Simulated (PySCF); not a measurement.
# C₅H₇B: core binding energies at several levels of theory, part 2 of 4

PySCF 2.14.0. Atoms count from 0. The steps go on from the part before.

### Step 5. X-ray photoelectron lines: PBE0, X2C

What the job is given:

```
{"job": {"kind": "xps", "xc": "PBE0"}, "charge": 0, "multiplicity": 1}
B      1.997804    -0.980240    -0.458989
C      1.332272     0.350391    -0.211421
C      1.142049     1.665806    -0.128557
C     -0.014791     0.901925     0.105282
C     -1.289436     0.649395     0.395471
C     -1.895581    -0.717479     0.440985
H      1.717489    -1.596859    -1.459369
H      2.748952    -1.458640     0.356307
H      1.604658     2.635271    -0.306837
H     -1.928594     1.507866     0.629401
H     -2.681347    -0.850317    -0.323049
H     -1.135344    -1.495113     0.265627
H     -2.366820    -0.925348     1.417005
```

With the program's defaults for keys left out, this is: delta-SCF UKS PBE0, pcX-2 on the ionised atom, pcseg-1 elsewhere, spin-free X2C.

The log of the run:

```text
ground state, core basis on atom 0 (B), 150 functions
  cycle   1  E = -219.19597189  |g| = 3.27e-01
  cycle   2  E = -219.17745880  |g| = 4.27e-01
  cycle   3  E = -219.22771884  |g| = 7.10e-02
  cycle   4  E = -219.22884366  |g| = 3.20e-02
  cycle   5  E = -219.22911044  |g| = 8.04e-03
  cycle   6  E = -219.22912739  |g| = 2.57e-03
  cycle   7  E = -219.22912896  |g| = 5.55e-04
  cycle   8  E = -219.22912979  |g| = 2.69e-04
  E(ground) = -219.22920719 Eh
hole in B 1s of atom 0
  cycle   1  E = -211.60458857  |g| = 1.16e+00
  cycle   2  E = -210.18404264  |g| = 1.82e+00
  cycle   3  E = -211.75471906  |g| = 6.30e-01
  cycle   4  E = -211.71979178  |g| = 6.61e-01
  cycle   5  E = -212.04548489  |g| = 1.12e-01
  cycle   6  E = -212.05761563  |g| = 1.26e-01
  cycle   7  E = -212.06863895  |g| = 7.29e-02
  cycle   8  E = -212.07353121  |g| = 6.48e-02
  cycle   9  E = -212.07873553  |g| = 3.53e-02
  cycle  10  E = -212.07980875  |g| = 1.45e-02
  cycle  11  E = -212.07998767  |g| = 3.85e-03
  cycle  12  E = -212.08000435  |g| = 2.12e-03
  cycle  13  E = -212.08000686  |g| = 8.33e-04
  cycle  14  E = -212.08000779  |g| = 1.66e-04
  E(ion) = -212.08009864 Eh   <S^2> = 1.7137   hole on atom = 1.000   binding energy = 194.537 eV
ground state, core basis on atom 1 (C), 150 functions
  cycle   1  E = -219.23960860  |g| = 5.99e-02
  cycle   2  E = -219.23950482  |g| = 2.75e-02
  cycle   3  E = -219.23943833  |g| = 3.16e-02
  cycle   4  E = -219.23969475  |g| = 2.99e-03
  cycle   5  E = -219.23969622  |g| = 3.72e-04
  E(ground) = -219.23980047 Eh
hole in C 1s of atom 1
  cycle   1  E = -207.98363341  |g| = 1.52e+00
  cycle   2  E = -206.84491374  |g| = 2.06e+00
  cycle   3  E = -208.40755128  |g| = 5.46e-01
  cycle   4  E = -208.49876205  |g| = 3.47e-01
  cycle   5  E = -208.56779069  |g| = 7.35e-02
  cycle   6  E = -208.57017592  |g| = 2.83e-02
  cycle   7  E = -208.57071326  |g| = 9.12e-03
  cycle   8  E = -208.57091858  |g| = 5.69e-03
  cycle   9  E = -208.57114237  |g| = 4.86e-03
  cycle  10  E = -208.57124973  |g| = 1.74e-03
  cycle  11  E = -208.57126726  |g| = 1.08e-03
  cycle  12  E = -208.57126962  |g| = 6.70e-04
  cycle  13  E = -208.57127029  |g| = 2.20e-04
  E(ion) = -208.57139805 Eh   <S^2> = 0.8787   hole on atom = 1.000   binding energy = 290.302 eV
ground state, core basis on atom 2 (C), 150 functions
  cycle   1  E = -219.23950131  |g| = 6.19e-02
  cycle   2  E = -219.23921359  |g| = 4.07e-02
  cycle   3  E = -219.23931212  |g| = 3.53e-02
  cycle   4  E = -219.23963183  |g| = 1.19e-03
  cycle   5  E = -219.23963301  |g| = 3.24e-04
  E(ground) = -219.23968856 Eh
hole in C 1s of atom 2
  cycle   1  E = -207.97041976  |g| = 1.52e+00
  cycle   2  E = -207.01518845  |g| = 1.96e+00
  cycle   3  E = -208.43599774  |g| = 4.74e-01
  cycle   4  E = -208.50403370  |g| = 3.09e-01
  cycle   5  E = -208.55358327  |g| = 7.62e-02
  cycle   6  E = -208.55616022  |g| = 1.83e-02
  cycle   7  E = -208.55640638  |g| = 6.53e-03
  cycle   8  E = -208.55649821  |g| = 3.67e-03
  cycle   9  E = -208.55656436  |g| = 2.86e-03
  cycle  10  E = -208.55659686  |g| = 1.42e-03
  cycle  11  E = -208.55660293  |g| = 5.63e-04
  cycle  12  E = -208.55660435  |g| = 3.10e-04
  E(ion) = -208.55671276 Eh   <S^2> = 0.8206   hole on atom = 1.000   binding energy = 290.699 eV
ground state, core basis on atom 3 (C), 150 functions
  cycle   1  E = -219.24090754  |g| = 6.10e-02
  cycle   2  E = -219.24079650  |g| = 3.01e-02
  cycle   3  E = -219.24083528  |g| = 2.72e-02
  cycle   4  E = -219.24101080  |g| = 3.14e-03
  cycle   5  E = -219.24101299  |g| = 2.33e-04
  E(ground) = -219.24093841 Eh
hole in C 1s of atom 3
  cycle   1  E = -207.98462447  |g| = 1.53e+00
  cycle   2  E = -207.19520386  |g| = 1.93e+00
  cycle   3  E = -208.50953634  |g| = 3.56e-01
  cycle   4  E = -208.54618388  |g| = 2.04e-01
  cycle   5  E = -208.56563283  |g| = 6.45e-02
  cycle   6  E = -208.56776746  |g| = 1.23e-02
  cycle   7  E = -208.56789966  |g| = 5.09e-03
  cycle   8  E = -208.56797506  |g| = 3.77e-03
  cycle   9  E = -208.56801122  |g| = 2.84e-03
  cycle  10  E = -208.56803524  |g| = 1.14e-03
  cycle  11  E = -208.56803893  |g| = 3.68e-04
  E(ion) = -208.56801104 Eh   <S^2> = 0.7946   hole on atom = 1.000   binding energy = 290.425 eV
ground state, core basis on atom 4 (C), 150 functions
  cycle   1  E = -219.23896438  |g| = 6.13e-02
  cycle   2  E = -219.23872292  |g| = 3.80e-02
  cycle   3  E = -219.23881032  |g| = 3.29e-02
  cycle   4  E = -219.23908929  |g| = 1.29e-03
  cycle   5  E = -219.23908923  |g| = 3.08e-04
  E(ground) = -219.23901488 Eh
hole in C 1s of atom 4
  cycle   1  E = -208.03653335  |g| = 1.53e+00
  cycle   2  E = -207.38100680  |g| = 1.81e+00
  cycle   3  E = -208.54870179  |g| = 3.72e-01
  cycle   4  E = -208.59530768  |g| = 2.10e-01
  cycle   5  E = -208.61786965  |g| = 4.33e-02
  cycle   6  E = -208.61858097  |g| = 1.34e-02
  cycle   7  E = -208.61868827  |g| = 3.40e-03
  cycle   8  E = -208.61869864  |g| = 2.03e-03
  cycle   9  E = -208.61870239  |g| = 1.06e-03
  cycle  10  E = -208.61870386  |g| = 3.73e-04
  E(ion) = -208.61860094 Eh   <S^2> = 0.7682   hole on atom = 1.000   binding energy = 288.996 eV
ground state, core basis on atom 5 (C), 150 functions
  cycle   1  E = -219.23592323  |g| = 5.82e-02
  cycle   2  E = -219.23590617  |g| = 1.56e-02
  cycle   3  E = -219.23588840  |g| = 1.72e-02
  cycle   4  E = -219.23596272  |g| = 2.86e-03
  cycle   5  E = -219.23596422  |g| = 2.56e-04
  E(ground) = -219.23604311 Eh
hole in C 1s of atom 5
  cycle   1  E = -208.02716345  |g| = 1.51e+00
  cycle   2  E = -207.67976956  |g| = 1.57e+00
  cycle   3  E = -208.54040822  |g| = 2.90e-01
  cycle   4  E = -208.56267881  |g| = 1.78e-01
  cycle   5  E = -208.57969157  |g| = 2.15e-02
  cycle   6  E = -208.57991041  |g| = 5.43e-03
  cycle   7  E = -208.57992777  |g| = 2.83e-03
  cycle   8  E = -208.57993243  |g| = 1.48e-03
  cycle   9  E = -208.57993479  |g| = 6.70e-04
  cycle  10  E = -208.57993498  |g| = 2.82e-04
  E(ion) = -208.57994588 Eh   <S^2> = 0.7630   hole on atom = 1.000   binding energy = 289.967 eV
```

It took 50 s on 1 thread of Arm Neoverse V1, shared host; peak memory 0.57 GiB.

Binding energies by hole, beside the orbital energy of the ground state; the difference holds orbital relaxation and, for a density functional, its self-interaction error:

```tsv
hole	stands for	environment	ΔSCF (eV)	−ε (eV)	⟨S²⟩
B1s on B0	B0	boron bonded to C, 2 H	194.54 (doubtful)	185.4	1.714
C1s on C1	C1	fully substituted alkene carbon	290.30 (doubtful)	279.3	0.879
C1s on C2	C2	alkene CH	290.70	279.7	0.821
C1s on C3	C3	fully substituted alkene carbon	290.43	279.3	0.795
C1s on C4	C4	alkene CH	289.00	277.9	0.768
C1s on C5	C5	allylic methyl carbon	289.97	278.0	0.763
```

Doubtful: the ion did not converge, its hole moved, or its ⟨S²⟩ is well above 0.75.

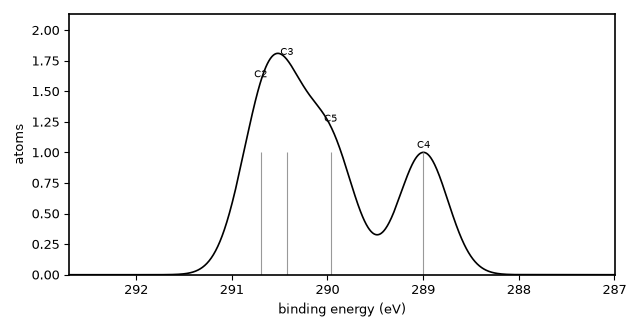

The C1s photoelectron lines, weighted by the number of atoms. Only 4 of the 5 C atoms are covered by sound results. Lines are broadened to a width of 0.60 eV (Gaussian).

### Step 6. X-ray photoelectron lines: PBE, X2C

The job, as its differences from that of step 5:

```diff
@@ -1,2 +1,2 @@
-{"job": {"kind": "xps", "xc": "PBE0"}, "charge": 0, "multiplicity": 1}
+{"job": {"kind": "xps", "xc": "PBE"}, "charge": 0, "multiplicity": 1}
 B      1.997804    -0.980240    -0.458989
```

Level: delta-SCF UKS PBE, pcX-2 on the ionised atom, pcseg-1 elsewhere, spin-free X2C.

The log of the run:

```text
ground state, core basis on atom 0 (B), 150 functions
  cycle   1  E = -219.13795305  |g| = 4.68e-01
  cycle   2  E = -218.96597862  |g| = 8.58e-01
  cycle   3  E = -219.18858006  |g| = 2.20e-01
  cycle   4  E = -219.20399830  |g| = 8.16e-02
  cycle   5  E = -219.20518920  |g| = 4.72e-02
  cycle   6  E = -219.20569491  |g| = 1.53e-02
  cycle   7  E = -219.20576397  |g| = 4.39e-03
  cycle   8  E = -219.20576851  |g| = 1.97e-03
  cycle   9  E = -219.20576785  |g| = 3.03e-04
  E(ground) = -219.20585305 Eh
hole in B 1s of atom 0
  cycle   1  E = -211.59649506  |g| = 1.17e+00
  cycle   2  E = -209.50400571  |g| = 2.17e+00
  cycle   3  E = -211.67881936  |g| = 7.15e-01
  cycle   4  E = -211.37941489  |g| = 9.00e-01
  cycle   5  E = -211.98282313  |g| = 2.88e-01
  cycle   6  E = -211.97549193  |g| = 3.37e-01
  cycle   7  E = -212.05301206  |g| = 1.35e-01
  cycle   8  E = -212.05811679  |g| = 1.06e-01
  cycle   9  E = -212.06483538  |g| = 5.20e-02
  cycle  10  E = -212.06679423  |g| = 1.50e-02
  cycle  11  E = -212.06692430  |g| = 6.13e-03
  cycle  12  E = -212.06694332  |g| = 1.49e-03
  cycle  13  E = -212.06694438  |g| = 1.19e-03
  cycle  14  E = -212.06694514  |g| = 4.29e-04
  E(ion) = -212.06705475 Eh   <S^2> = 1.5783   hole on atom = 1.000   binding energy = 194.257 eV
ground state, core basis on atom 1 (C), 150 functions
  cycle   1  E = -219.21515262  |g| = 7.48e-02
  cycle   2  E = -219.21446325  |g| = 5.49e-02
  cycle   3  E = -219.21367077  |g| = 7.62e-02
  cycle   4  E = -219.21526162  |g| = 9.95e-03
  cycle   5  E = -219.21529073  |g| = 1.84e-03
  cycle   6  E = -219.21529158  |g| = 8.03e-04
  cycle   7  E = -219.21529212  |g| = 1.87e-04
  E(ground) = -219.21539855 Eh
hole in C 1s of atom 1
  cycle   1  E = -207.97244894  |g| = 1.53e+00
  cycle   2  E = -205.79203207  |g| = 2.54e+00
  cycle   3  E = -208.24543287  |g| = 7.29e-01
  cycle   4  E = -208.11564842  |g| = 7.91e-01
  cycle   5  E = -208.53570005  |g| = 2.13e-01
  cycle   6  E = -208.54594267  |g| = 1.62e-01
  cycle   7  E = -208.56015655  |g| = 2.83e-02
  cycle   8  E = -208.56055504  |g| = 8.54e-03
  cycle   9  E = -208.56060407  |g| = 3.67e-03
  cycle  10  E = -208.56062264  |g| = 1.61e-03
  cycle  11  E = -208.56063024  |g| = 9.68e-04
  cycle  12  E = -208.56063056  |g| = 9.09e-04
  cycle  13  E = -208.56063080  |g| = 1.47e-04
  E(ion) = -208.56077646 Eh   <S^2> = 0.8206   hole on atom = 1.000   binding energy = 289.927 eV
ground state, core basis on atom 2 (C), 150 functions
  cycle   1  E = -219.21510396  |g| = 7.71e-02
  cycle   2  E = -219.21378132  |g| = 7.49e-02
  cycle   3  E = -219.21375977  |g| = 7.41e-02
  cycle   4  E = -219.21528173  |g| = 7.11e-03
  cycle   5  E = -219.21529785  |g| = 1.69e-03
  cycle   6  E = -219.21529864  |g| = 6.22e-04
  cycle   7  E = -219.21529901  |g| = 2.74e-04
  E(ground) = -219.21534687 Eh
hole in C 1s of atom 2
  cycle   1  E = -207.96034638  |g| = 1.53e+00
  cycle   2  E = -206.01122975  |g| = 2.45e+00
  cycle   3  E = -208.29850195  |g| = 6.52e-01
  cycle   4  E = -208.31246320  |g| = 6.23e-01
  cycle   5  E = -208.53884570  |g| = 1.26e-01
  cycle   6  E = -208.54608852  |g| = 4.43e-02
  cycle   7  E = -208.54711243  |g| = 1.44e-02
  cycle   8  E = -208.54722585  |g| = 3.67e-03
  cycle   9  E = -208.54723708  |g| = 1.26e-03
  cycle  10  E = -208.54723977  |g| = 1.14e-03
  cycle  11  E = -208.54724086  |g| = 3.34e-04
  E(ion) = -208.54736167 Eh   <S^2> = 0.8036   hole on atom = 1.000   binding energy = 290.291 eV
ground state, core basis on atom 3 (C), 150 functions
  cycle   1  E = -219.21636424  |g| = 7.58e-02
  cycle   2  E = -219.21579676  |g| = 5.35e-02
  cycle   3  E = -219.21561210  |g| = 5.95e-02
  cycle   4  E = -219.21646581  |g| = 1.27e-02
  cycle   5  E = -219.21651224  |g| = 1.15e-03
  cycle   6  E = -219.21651236  |g| = 6.51e-04
  cycle   7  E = -219.21651264  |g| = 1.71e-04
  E(ground) = -219.21639439 Eh
hole in C 1s of atom 3
  cycle   1  E = -207.97547646  |g| = 1.54e+00
  cycle   2  E = -206.32810234  |g| = 2.39e+00
  cycle   3  E = -208.43993616  |g| = 4.85e-01
  cycle   4  E = -208.42454087  |g| = 4.90e-01
  cycle   5  E = -208.54401168  |g| = 1.70e-01
  cycle   6  E = -208.55875350  |g| = 3.20e-02
  cycle   7  E = -208.55917131  |g| = 1.41e-02
  cycle   8  E = -208.55923137  |g| = 1.09e-02
  cycle   9  E = -208.55930042  |g| = 1.45e-03
  cycle  10  E = -208.55930201  |g| = 6.65e-04
  cycle  11  E = -208.55930320  |g| = 2.78e-04
  E(ion) = -208.55925325 Eh   <S^2> = 0.7738   hole on atom = 1.000   binding energy = 289.996 eV
ground state, core basis on atom 4 (C), 150 functions
  cycle   1  E = -219.21480450  |g| = 7.59e-02
  cycle   2  E = -219.21383071  |g| = 6.53e-02
  cycle   3  E = -219.21369275  |g| = 6.80e-02
  cycle   4  E = -219.21496376  |g| = 4.95e-03
  cycle   5  E = -219.21496948  |g| = 1.79e-03
  cycle   6  E = -219.21497135  |g| = 5.02e-04
  cycle   7  E = -219.21497001  |g| = 1.13e-04
  E(ground) = -219.21486993 Eh
hole in C 1s of atom 4
  cycle   1  E = -208.02244396  |g| = 1.54e+00
  cycle   2  E = -206.58955031  |g| = 2.27e+00
  cycle   3  E = -208.45595883  |g| = 5.29e-01
  cycle   4  E = -208.50098838  |g| = 4.47e-01
  cycle   5  E = -208.60188312  |g| = 8.36e-02
  cycle   6  E = -208.60407013  |g| = 3.94e-02
  cycle   7  E = -208.60493781  |g| = 8.60e-03
  cycle   8  E = -208.60496680  |g| = 5.14e-03
  cycle   9  E = -208.60498136  |g| = 9.76e-04
  cycle  10  E = -208.60498206  |g| = 3.32e-04
  E(ion) = -208.60484828 Eh   <S^2> = 0.7640   hole on atom = 1.000   binding energy = 288.713 eV
ground state, core basis on atom 5 (C), 150 functions
  cycle   1  E = -219.21224316  |g| = 7.23e-02
  cycle   2  E = -219.21217567  |g| = 2.17e-02
  cycle   3  E = -219.21201999  |g| = 3.24e-02
  cycle   4  E = -219.21226178  |g| = 9.21e-03
  cycle   5  E = -219.21228683  |g| = 6.34e-04
  cycle   6  E = -219.21228702  |g| = 5.21e-04
  cycle   7  E = -219.21228678  |g| = 6.43e-05
  E(ground) = -219.21238607 Eh
hole in C 1s of atom 5
  cycle   1  E = -208.01404896  |g| = 1.52e+00
  cycle   2  E = -207.01099721  |g| = 2.03e+00
  cycle   3  E = -208.44637045  |g| = 4.79e-01
  cycle   4  E = -208.45296330  |g| = 4.52e-01
  cycle   5  E = -208.56774071  |g| = 4.83e-02
  cycle   6  E = -208.56863626  |g| = 1.75e-02
  cycle   7  E = -208.56877160  |g| = 8.65e-03
  cycle   8  E = -208.56880684  |g| = 2.64e-03
  cycle   9  E = -208.56880999  |g| = 1.17e-03
  cycle  10  E = -208.56881112  |g| = 3.77e-04
  E(ion) = -208.56881802 Eh   <S^2> = 0.7605   hole on atom = 1.000   binding energy = 289.626 eV
```

Wall time 27 s (1 thread of Arm Neoverse V1, shared host); peak memory 0.57 GiB.

Binding energies by hole, beside the orbital energy of the ground state; the difference holds orbital relaxation and, for a density functional, its self-interaction error:

```tsv
hole	stands for	environment	ΔSCF (eV)	−ε (eV)	⟨S²⟩
B1s on B0	B0	boron bonded to C, 2 H	194.26 (doubtful)	177.7	1.578
C1s on C1	C1	fully substituted alkene carbon	289.93	270.0	0.821
C1s on C2	C2	alkene CH	290.29	270.4	0.804
C1s on C3	C3	fully substituted alkene carbon	290.00	270.0	0.774
C1s on C4	C4	alkene CH	288.71	268.7	0.764
C1s on C5	C5	allylic methyl carbon	289.63	268.8	0.760
```

Doubtful: the ion did not converge, its hole moved, or its ⟨S²⟩ is well above 0.75.

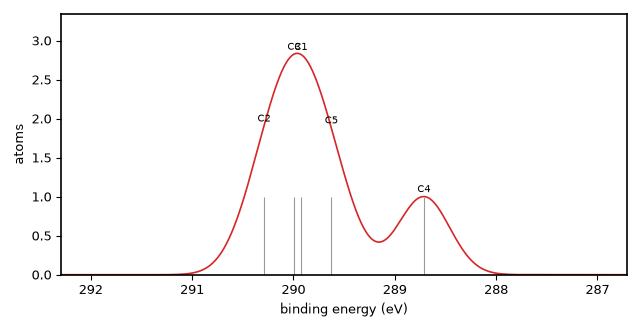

The C1s photoelectron lines, weighted by the number of atoms. Lines are broadened to a width of 0.60 eV (Gaussian).

(Part 2 of 4 ends here.)
